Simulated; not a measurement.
# Molecular dynamics, with input and output: SiH$_{5}$O$_{4}$F (part 1 of 4)

SiH$_{5}$O$_{4}$F, computed with RKS PBE0/def2-SVP.

It belongs to a series of runs on one base structure; here: dynamics from the highest image of the converged band. Figures and captions count atoms from 1; the log counts them from 0 in places.

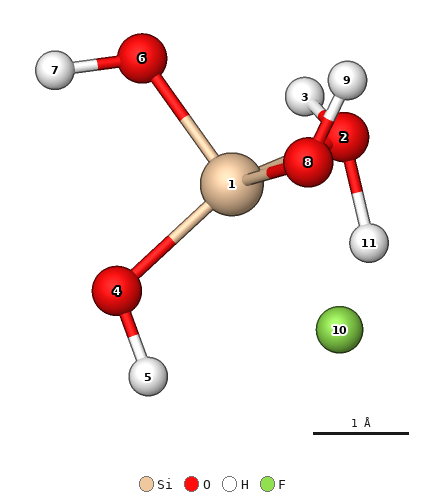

Fig. 1: The structure as given in the input (ball-and-stick view, seen at a tilt; atoms are numbered from 1 in the order of the input).

### Input file
```yaml
crystal:
  periodic: [false, false, false]
  atoms:
    - { symbol: Si, position_ang: [-0.041952, -0.092777, 0.107862] }
    - { symbol: O, position_ang: [-0.442784, 0.554559, 1.763483] }
    - { symbol: H, position_ang: [-0.957854, 1.371346, 1.747515] }
    - { symbol: O, position_ang: [0.914848, 0.402351, -1.147559] }
    - { symbol: H, position_ang: [1.854548, 0.295595, -0.968075] }
    - { symbol: O, position_ang: [-1.498368, 0.516237, -0.449775] }
    - { symbol: H, position_ang: [-1.483943, 0.664276, -1.400639] }
    - { symbol: O, position_ang: [-0.093656, -1.727712, 0.271824] }
    - { symbol: H, position_ang: [-0.887875, -2.070601, 0.690383] }
    - { symbol: F, position_ang: [1.594786, 0.113235, 1.215054] }
    - { symbol: H, position_ang: [0.696953, 0.54249, 1.882228] }
basis:
  gaussian: { orbitals: def2-SVP }
hamiltonian:
  xc: pbe0
md:
  timestep: 0.5
  n_steps: 200
  ensemble: nve
  temperature: 100.0
  initial_velocities: maxwell_boltzmann
  seed: 4397
```

Launched with:
```bash
dft run input.yaml --threads 4 --pin off --max-ram 5120MiB --backend cpu --events-out ev --progress --plain --runs-dir out
```

### The program's output
```
Engine: dft, aarch64-unknown-linux-gnu
Functional definition: PBE0
  parameter a = 0.25
  parameter kappa = 0.804
  parameter beta = 0.06672455060314922
  exchange = (1 - a)*pbe_x(kappa = kappa, mu = beta*pi^2/3) + a*exact_x
  correlation = pbe_c(beta = beta)
1148 factors; integrals over basis functions are off by at most 3.7e-4 eV
mean field evaluation 1: about -18831.4487 eV, gradient 8.4e1 eV
mean field evaluation 2: about -18822.8624 eV, gradient 1.1e2 eV
mean field evaluation 4: about -18843.0919 eV, gradient 3.0e0 eV
mean field evaluation 8: about -18843.1182 eV, gradient 4.3e-2 eV
mean field evaluation 16: about -18843.1182 eV, gradient 6.9e-6 eV
mean field -18843.11816176 eV, -692.4718201204 hartree, gradient 6.9e-6 eV, S^2 0.000000; 0 other end points of the search recorded, 0 dependent functions left out
the calculation of the forces begins
reference -18843.11818401 eV, -692.4718209382 hartree; 30, 30 occupied and 83, 83 virtual orbitals, 1148 factors
md step     0: t =     0.00 fs  T =   100.0 K  F+E_penalty+E_count = -18843.11816176 eV  E_kin = 0.116334 eV  conserved = -18843.00182776 eV  (26 SCF iters)
these checks for a lower state are left out or cut short: starts, cluster_reference, orbital_swaps, neighbouring_geometries, increment
1148 factors; integrals over basis functions are off by at most 3.8e-4 eV
mean field -18843.11553752 eV, -692.4717236813 hartree, gradient 7.0e-6 eV, S^2 0.000000; 0 other end points of the search recorded, 0 dependent functions left out
the calculation of the forces begins
reference -18843.11555976 eV, -692.4717244986 hartree; 30, 30 occupied and 83, 83 virtual orbitals, 1148 factors
md step     1: t =     0.50 fs  T =    97.8 K  F+E_penalty+E_count = -18843.11553752 eV  E_kin = 0.113781 eV  conserved = -18843.00175682 eV  (30 SCF iters)
[... from here on the SCF iterations and repeated set-up lines of each step are left out, up to the last step ...]
md step     2: t =     1.00 fs  T =    92.1 K  F+E_penalty+E_count = -18843.10874155 eV  E_kin = 0.107143 eV  conserved = -18843.00159877 eV  (30 SCF iters)
md step     3: t =     1.50 fs  T =    84.9 K  F+E_penalty+E_count = -18843.10021534 eV  E_kin = 0.098784 eV  conserved = -18843.00143160 eV  (30 SCF iters)
md step     4: t =     2.00 fs  T =    78.4 K  F+E_penalty+E_count = -18843.09257245 eV  E_kin = 0.091248 eV  conserved = -18843.00132420 eV  (30 SCF iters)
md step     5: t =     2.50 fs  T =    74.1 K  F+E_penalty+E_count = -18843.08750286 eV  E_kin = 0.086188 eV  conserved = -18843.00131451 eV  (30 SCF iters)
md step     6: t =     3.00 fs  T =    72.0 K  F+E_penalty+E_count = -18843.08516706 eV  E_kin = 0.083767 eV  conserved = -18843.00139990 eV  (30 SCF iters)
md step     7: t =     3.50 fs  T =    71.1 K  F+E_penalty+E_count = -18843.08423332 eV  E_kin = 0.082693 eV  conserved = -18843.00154007 eV  (30 SCF iters)
md step     8: t =     4.00 fs  T =    69.5 K  F+E_penalty+E_count = -18843.08252448 eV  E_kin = 0.080857 eV  conserved = -18843.00166777 eV  (30 SCF iters)
md step     9: t =     4.50 fs  T =    65.6 K  F+E_penalty+E_count = -18843.07808280 eV  E_kin = 0.076370 eV  conserved = -18843.00171243 eV  (30 SCF iters)
md step    10: t =     5.00 fs  T =    59.0 K  F+E_penalty+E_count = -18843.07026964 eV  E_kin = 0.068636 eV  conserved = -18843.00163376 eV  (30 SCF iters)
md step    11: t =     5.50 fs  T =    50.6 K  F+E_penalty+E_count = -18843.06035791 eV  E_kin = 0.058902 eV  conserved = -18843.00145576 eV  (30 SCF iters)
md step    12: t =     6.00 fs  T =    42.9 K  F+E_penalty+E_count = -18843.05112135 eV  E_kin = 0.049850 eV  conserved = -18843.00127098 eV  (30 SCF iters)
md step    13: t =     6.50 fs  T =    38.0 K  F+E_penalty+E_count = -18843.04540562 eV  E_kin = 0.044215 eV  conserved = -18843.00119088 eV  (23 SCF iters)
md step    14: t =     7.00 fs  T =    37.1 K  F+E_penalty+E_count = -18843.04444600 eV  E_kin = 0.043179 eV  conserved = -18843.00126669 eV  (23 SCF iters)
md step    15: t =     7.50 fs  T =    39.2 K  F+E_penalty+E_count = -18843.04709517 eV  E_kin = 0.045645 eV  conserved = -18843.00144968 eV  (30 SCF iters)
md step    16: t =     8.00 fs  T =    42.1 K  F+E_penalty+E_count = -18843.05055141 eV  E_kin = 0.048924 eV  conserved = -18843.00162776 eV  (29 SCF iters)
md step    17: t =     8.50 fs  T =    43.3 K  F+E_penalty+E_count = -18843.05204826 eV  E_kin = 0.050343 eV  conserved = -18843.00170483 eV  (27 SCF iters)
md step    18: t =     9.00 fs  T =    41.8 K  F+E_penalty+E_count = -18843.05033821 eV  E_kin = 0.048685 eV  conserved = -18843.00165307 eV  (30 SCF iters)
md step    19: t =     9.50 fs  T =    38.4 K  F+E_penalty+E_count = -18843.04616200 eV  E_kin = 0.044650 eV  conserved = -18843.00151152 eV  (30 SCF iters)
md step    20: t =    10.00 fs  T =    34.7 K  F+E_penalty+E_count = -18843.04168106 eV  E_kin = 0.040329 eV  conserved = -18843.00135211 eV  (30 SCF iters)
md step    21: t =    10.50 fs  T =    32.8 K  F+E_penalty+E_count = -18843.03936704 eV  E_kin = 0.038123 eV  conserved = -18843.00124394 eV  (23 SCF iters)
md step    22: t =    11.00 fs  T =    34.1 K  F+E_penalty+E_count = -18843.04090876 eV  E_kin = 0.039679 eV  conserved = -18843.00122985 eV  (23 SCF iters)
md step    23: t =    11.50 fs  T =    38.9 K  F+E_penalty+E_count = -18843.04652544 eV  E_kin = 0.045210 eV  conserved = -18843.00131587 eV  (23 SCF iters)
md step    24: t =    12.00 fs  T =    45.9 K  F+E_penalty+E_count = -18843.05487020 eV  E_kin = 0.053400 eV  conserved = -18843.00147026 eV  (30 SCF iters)
md step    25: t =    12.50 fs  T =    53.2 K  F+E_penalty+E_count = -18843.06354169 eV  E_kin = 0.061910 eV  conserved = -18843.00163128 eV  (30 SCF iters)
md step    26: t =    13.00 fs  T =    58.7 K  F+E_penalty+E_count = -18843.07006597 eV  E_kin = 0.068340 eV  conserved = -18843.00172629 eV  (30 SCF iters)
md step    27: t =    13.50 fs  T =    61.3 K  F+E_penalty+E_count = -18843.07302635 eV  E_kin = 0.071323 eV  conserved = -18843.00170379 eV  (30 SCF iters)
md step    28: t =    14.00 fs  T =    61.3 K  F+E_penalty+E_count = -18843.07283086 eV  E_kin = 0.071261 eV  conserved = -18843.00156939 eV  (30 SCF iters)
md step    29: t =    14.50 fs  T =    60.3 K  F+E_penalty+E_count = -18843.07158316 eV  E_kin = 0.070184 eV  conserved = -18843.00139896 eV  (30 SCF iters)
md step    30: t =    15.00 fs  T =    60.7 K  F+E_penalty+E_count = -18843.07190016 eV  E_kin = 0.070599 eV  conserved = -18843.00130161 eV  (30 SCF iters)
md step    31: t =    15.50 fs  T =    63.5 K  F+E_penalty+E_count = -18843.07526811 eV  E_kin = 0.073926 eV  conserved = -18843.00134254 eV  (30 SCF iters)
md step    32: t =    16.00 fs  T =    68.4 K  F+E_penalty+E_count = -18843.08106929 eV  E_kin = 0.079577 eV  conserved = -18843.00149200 eV  (30 SCF iters)
md step    33: t =    16.50 fs  T =    73.4 K  F+E_penalty+E_count = -18843.08703201 eV  E_kin = 0.085384 eV  conserved = -18843.00164765 eV  (30 SCF iters)
md step    34: t =    17.00 fs  T =    76.6 K  F+E_penalty+E_count = -18843.09076585 eV  E_kin = 0.089054 eV  conserved = -18843.00171176 eV  (30 SCF iters)
md step    35: t =    17.50 fs  T =    77.0 K  F+E_penalty+E_count = -18843.09125536 eV  E_kin = 0.089604 eV  conserved = -18843.00165124 eV  (30 SCF iters)
md step    36: t =    18.00 fs  T =    75.6 K  F+E_penalty+E_count = -18843.08939883 eV  E_kin = 0.087895 eV  conserved = -18843.00150340 eV  (27 SCF iters)
md step    37: t =    18.50 fs  T =    74.0 K  F+E_penalty+E_count = -18843.08746616 eV  E_kin = 0.086123 eV  conserved = -18843.00134269 eV  (30 SCF iters)
md step    38: t =    19.00 fs  T =    74.5 K  F+E_penalty+E_count = -18843.08795350 eV  E_kin = 0.086712 eV  conserved = -18843.00124173 eV  (30 SCF iters)
md step    39: t =    19.50 fs  T =    78.4 K  F+E_penalty+E_count = -18843.09243913 eV  E_kin = 0.091194 eV  conserved = -18843.00124474 eV  (30 SCF iters)
md step    40: t =    20.00 fs  T =    85.5 K  F+E_penalty+E_count = -18843.10087678 eV  E_kin = 0.099521 eV  conserved = -18843.00135576 eV  (30 SCF iters)
md step    41: t =    20.50 fs  T =    94.6 K  F+E_penalty+E_count = -18843.11153506 eV  E_kin = 0.109998 eV  conserved = -18843.00153698 eV  (30 SCF iters)
md step    42: t =    21.00 fs  T =   103.1 K  F+E_penalty+E_count = -18843.12160813 eV  E_kin = 0.119891 eV  conserved = -18843.00171735 eV  (30 SCF iters)
md step    43: t =    21.50 fs  T =   108.8 K  F+E_penalty+E_count = -18843.12834915 eV  E_kin = 0.126536 eV  conserved = -18843.00181319 eV  (30 SCF iters)
md step    44: t =    22.00 fs  T =   110.6 K  F+E_penalty+E_count = -18843.13037281 eV  E_kin = 0.128608 eV  conserved = -18843.00176459 eV  (30 SCF iters)
md step    45: t =    22.50 fs  T =   109.1 K  F+E_penalty+E_count = -18843.12854639 eV  E_kin = 0.126968 eV  conserved = -18843.00157798 eV  (30 SCF iters)
md step    46: t =    23.00 fs  T =   107.0 K  F+E_penalty+E_count = -18843.12583556 eV  E_kin = 0.124492 eV  conserved = -18843.00134358 eV  (30 SCF iters)
md step    47: t =    23.50 fs  T =   107.2 K  F+E_penalty+E_count = -18843.12588541 eV  E_kin = 0.124690 eV  conserved = -18843.00119511 eV  (30 SCF iters)
md step    48: t =    24.00 fs  T =   111.5 K  F+E_penalty+E_count = -18843.13098970 eV  E_kin = 0.129769 eV  conserved = -18843.00122087 eV  (30 SCF iters)
md step    49: t =    24.50 fs  T =   119.8 K  F+E_penalty+E_count = -18843.14077088 eV  E_kin = 0.139373 eV  conserved = -18843.00139783 eV  (30 SCF iters)
md step    50: t =    25.00 fs  T =   129.7 K  F+E_penalty+E_count = -18843.15252162 eV  E_kin = 0.150909 eV  conserved = -18843.00161279 eV  (30 SCF iters)
md step    51: t =    25.50 fs  T =   138.5 K  F+E_penalty+E_count = -18843.16290273 eV  E_kin = 0.161155 eV  conserved = -18843.00174783 eV  (30 SCF iters)
md step    52: t =    26.00 fs  T =   144.4 K  F+E_penalty+E_count = -18843.16975648 eV  E_kin = 0.168007 eV  conserved = -18843.00174933 eV  (30 SCF iters)
md step    53: t =    26.50 fs  T =   147.3 K  F+E_penalty+E_count = -18843.17297568 eV  E_kin = 0.171336 eV  conserved = -18843.00163925 eV  (30 SCF iters)
md step    54: t =    27.00 fs  T =   148.5 K  F+E_penalty+E_count = -18843.17420829 eV  E_kin = 0.172724 eV  conserved = -18843.00148462 eV  (27 SCF iters)
md step    55: t =    27.50 fs  T =   150.0 K  F+E_penalty+E_count = -18843.17583683 eV  E_kin = 0.174479 eV  conserved = -18843.00135735 eV  (29 SCF iters)
md step    56: t =    28.00 fs  T =   153.5 K  F+E_penalty+E_count = -18843.17984345 eV  E_kin = 0.178536 eV  conserved = -18843.00130734 eV  (30 SCF iters)
md step    57: t =    28.50 fs  T =   159.6 K  F+E_penalty+E_count = -18843.18701571 eV  E_kin = 0.185668 eV  conserved = -18843.00134784 eV  (30 SCF iters)
md step    58: t =    29.00 fs  T =   167.9 K  F+E_penalty+E_count = -18843.19673432 eV  E_kin = 0.195281 eV  conserved = -18843.00145329 eV  (30 SCF iters)
md step    59: t =    29.50 fs  T =   176.9 K  F+E_penalty+E_count = -18843.20738447 eV  E_kin = 0.205817 eV  conserved = -18843.00156718 eV  (30 SCF iters)
md step    60: t =    30.00 fs  T =   185.4 K  F+E_penalty+E_count = -18843.21725109 eV  E_kin = 0.215628 eV  conserved = -18843.00162271 eV  (30 SCF iters)
md step    61: t =    30.50 fs  T =   192.5 K  F+E_penalty+E_count = -18843.22554860 eV  E_kin = 0.223970 eV  conserved = -18843.00157841 eV  (31 SCF iters)
md step    62: t =    31.00 fs  T =   199.1 K  F+E_penalty+E_count = -18843.23303503 eV  E_kin = 0.231582 eV  conserved = -18843.00145257 eV  (30 SCF iters)
md step    63: t =    31.50 fs  T =   206.6 K  F+E_penalty+E_count = -18843.24169238 eV  E_kin = 0.240363 eV  conserved = -18843.00132948 eV  (30 SCF iters)
md step    64: t =    32.00 fs  T =   216.7 K  F+E_penalty+E_count = -18843.25344016 eV  E_kin = 0.252134 eV  conserved = -18843.00130662 eV  (30 SCF iters)
md step    65: t =    32.50 fs  T =   229.7 K  F+E_penalty+E_count = -18843.26868121 eV  E_kin = 0.267267 eV  conserved = -18843.00141448 eV  (30 SCF iters)
md step    66: t =    33.00 fs  T =   244.4 K  F+E_penalty+E_count = -18843.28585788 eV  E_kin = 0.284276 eV  conserved = -18843.00158213 eV  (30 SCF iters)
md step    67: t =    33.50 fs  T =   258.6 K  F+E_penalty+E_count = -18843.30249657 eV  E_kin = 0.300804 eV  conserved = -18843.00169297 eV  (30 SCF iters)
md step    68: t =    34.00 fs  T =   271.0 K  F+E_penalty+E_count = -18843.31693183 eV  E_kin = 0.315253 eV  conserved = -18843.00167877 eV  (30 SCF iters)
md step    69: t =    34.50 fs  T =   281.8 K  F+E_penalty+E_count = -18843.32935103 eV  E_kin = 0.327788 eV  conserved = -18843.00156279 eV  (30 SCF iters)
md step    70: t =    35.00 fs  T =   292.3 K  F+E_penalty+E_count = -18843.34148909 eV  E_kin = 0.340061 eV  conserved = -18843.00142841 eV  (30 SCF iters)
md step    71: t =    35.50 fs  T =   304.3 K  F+E_penalty+E_count = -18843.35539792 eV  E_kin = 0.354042 eV  conserved = -18843.00135545 eV  (29 SCF iters)
md step    72: t =    36.00 fs  T =   318.8 K  F+E_penalty+E_count = -18843.37222403 eV  E_kin = 0.370846 eV  conserved = -18843.00137836 eV  (29 SCF iters)
md step    73: t =    36.50 fs  T =   335.4 K  F+E_penalty+E_count = -18843.39164604 eV  E_kin = 0.390162 eV  conserved = -18843.00148367 eV  (26 SCF iters)
md step    74: t =    37.00 fs  T =   352.8 K  F+E_penalty+E_count = -18843.41204978 eV  E_kin = 0.410420 eV  conserved = -18843.00163023 eV  (29 SCF iters)
md step    75: t =    37.50 fs  T =   369.1 K  F+E_penalty+E_count = -18843.43116755 eV  E_kin = 0.429401 eV  conserved = -18843.00176683 eV  (29 SCF iters)
md step    76: t =    38.00 fs  T =   382.6 K  F+E_penalty+E_count = -18843.44690250 eV  E_kin = 0.445060 eV  conserved = -18843.00184243 eV  (29 SCF iters)
md step    77: t =    38.50 fs  T =   392.3 K  F+E_penalty+E_count = -18843.45815422 eV  E_kin = 0.456338 eV  conserved = -18843.00181621 eV  (29 SCF iters)
md step    78: t =    39.00 fs  T =   398.6 K  F+E_penalty+E_count = -18843.46544484 eV  E_kin = 0.463764 eV  conserved = -18843.00168041 eV  (29 SCF iters)
md step    79: t =    39.50 fs  T =   403.6 K  F+E_penalty+E_count = -18843.47099514 eV  E_kin = 0.469511 eV  conserved = -18843.00148439 eV  (29 SCF iters)
md step    80: t =    40.00 fs  T =   409.7 K  F+E_penalty+E_count = -18843.47790581 eV  E_kin = 0.476573 eV  conserved = -18843.00133313 eV  (29 SCF iters)
md step    81: t =    40.50 fs  T =   418.8 K  F+E_penalty+E_count = -18843.48853095 eV  E_kin = 0.487199 eV  conserved = -18843.00133192 eV  (29 SCF iters)
md step    82: t =    41.00 fs  T =   431.0 K  F+E_penalty+E_count = -18843.50289790 eV  E_kin = 0.501393 eV  conserved = -18843.00150519 eV  (29 SCF iters)
md step    83: t =    41.50 fs  T =   444.1 K  F+E_penalty+E_count = -18843.51837303 eV  E_kin = 0.516613 eV  conserved = -18843.00176014 eV  (29 SCF iters)
md step    84: t =    42.00 fs  T =   454.8 K  F+E_penalty+E_count = -18843.53107224 eV  E_kin = 0.529129 eV  conserved = -18843.00194286 eV  (28 SCF iters)
md step    85: t =    42.50 fs  T =   460.9 K  F+E_penalty+E_count = -18843.53818034 eV  E_kin = 0.536236 eV  conserved = -18843.00194402 eV  (29 SCF iters)
md step    86: t =    43.00 fs  T =   462.3 K  F+E_penalty+E_count = -18843.53961591 eV  E_kin = 0.537847 eV  conserved = -18843.00176905 eV  (29 SCF iters)
md step    87: t =    43.50 fs  T =   461.1 K  F+E_penalty+E_count = -18843.53798058 eV  E_kin = 0.536453 eV  conserved = -18843.00152720 eV  (28 SCF iters)
md step    88: t =    44.00 fs  T =   460.4 K  F+E_penalty+E_count = -18843.53694006 eV  E_kin = 0.535585 eV  conserved = -18843.00135530 eV  (29 SCF iters)
md step    89: t =    44.50 fs  T =   462.3 K  F+E_penalty+E_count = -18843.53915896 eV  E_kin = 0.537823 eV  conserved = -18843.00133561 eV  (29 SCF iters)
md step    90: t =    45.00 fs  T =   467.2 K  F+E_penalty+E_count = -18843.54502625 eV  E_kin = 0.543565 eV  conserved = -18843.00146118 eV  (29 SCF iters)
md step    91: t =    45.50 fs  T =   473.7 K  F+E_penalty+E_count = -18843.55271412 eV  E_kin = 0.551053 eV  conserved = -18843.00166064 eV  (27 SCF iters)
md step    92: t =    46.00 fs  T =   479.1 K  F+E_penalty+E_count = -18843.55924433 eV  E_kin = 0.557399 eV  conserved = -18843.00184553 eV  (29 SCF iters)
md step    93: t =    46.50 fs  T =   481.3 K  F+E_penalty+E_count = -18843.56186431 eV  E_kin = 0.559922 eV  conserved = -18843.00194212 eV  (29 SCF iters)
md step    94: t =    47.00 fs  T =   479.1 K  F+E_penalty+E_count = -18843.55920784 eV  E_kin = 0.557300 eV  conserved = -18843.00190824 eV  (23 SCF iters)
md step    95: t =    47.50 fs  T =   473.0 K  F+E_penalty+E_count = -18843.55195797 eV  E_kin = 0.550214 eV  conserved = -18843.00174402 eV  (23 SCF iters)
md step    96: t =    48.00 fs  T =   465.3 K  F+E_penalty+E_count = -18843.54278954 eV  E_kin = 0.541279 eV  conserved = -18843.00151096 eV  (23 SCF iters)
md step    97: t =    48.50 fs  T =   459.1 K  F+E_penalty+E_count = -18843.53536095 eV  E_kin = 0.534035 eV  conserved = -18843.00132572 eV  (23 SCF iters)
md step    98: t =    49.00 fs  T =   456.6 K  F+E_penalty+E_count = -18843.53250748 eV  E_kin = 0.531203 eV  conserved = -18843.00130405 eV  (23 SCF iters)
md step    99: t =    49.50 fs  T =   458.2 K  F+E_penalty+E_count = -18843.53450426 eV  E_kin = 0.533026 eV  conserved = -18843.00147799 eV  (23 SCF iters)
md step   100: t =    50.00 fs  T =   461.5 K  F+E_penalty+E_count = -18843.53862450 eV  E_kin = 0.536868 eV  conserved = -18843.00175619 eV  (23 SCF iters)
md step   101: t =    50.50 fs  T =   463.0 K  F+E_penalty+E_count = -18843.54054505 eV  E_kin = 0.538569 eV  conserved = -18843.00197636 eV  (23 SCF iters)
md step   102: t =    51.00 fs  T =   459.7 K  F+E_penalty+E_count = -18843.53681640 eV  E_kin = 0.534807 eV  conserved = -18843.00200940 eV  (23 SCF iters)
md step   103: t =    51.50 fs  T =   451.3 K  F+E_penalty+E_count = -18843.52683781 eV  E_kin = 0.525000 eV  conserved = -18843.00183740 eV  (23 SCF iters)
md step   104: t =    52.00 fs  T =   439.8 K  F+E_penalty+E_count = -18843.51316386 eV  E_kin = 0.511609 eV  conserved = -18843.00155516 eV  (23 SCF iters)
md step   105: t =    52.50 fs  T =   428.7 K  F+E_penalty+E_count = -18843.50008370 eV  E_kin = 0.498776 eV  conserved = -18843.00130815 eV  (23 SCF iters)
```

Time and hardware: the PBE0/def2-SVP dynamics run behind this (11 atoms in its input) needed 5.4 min of wall time on 4 threads of Arm Neoverse V2, with a peak memory of 0.26 GiB. The host was shared, and the program was a development build.
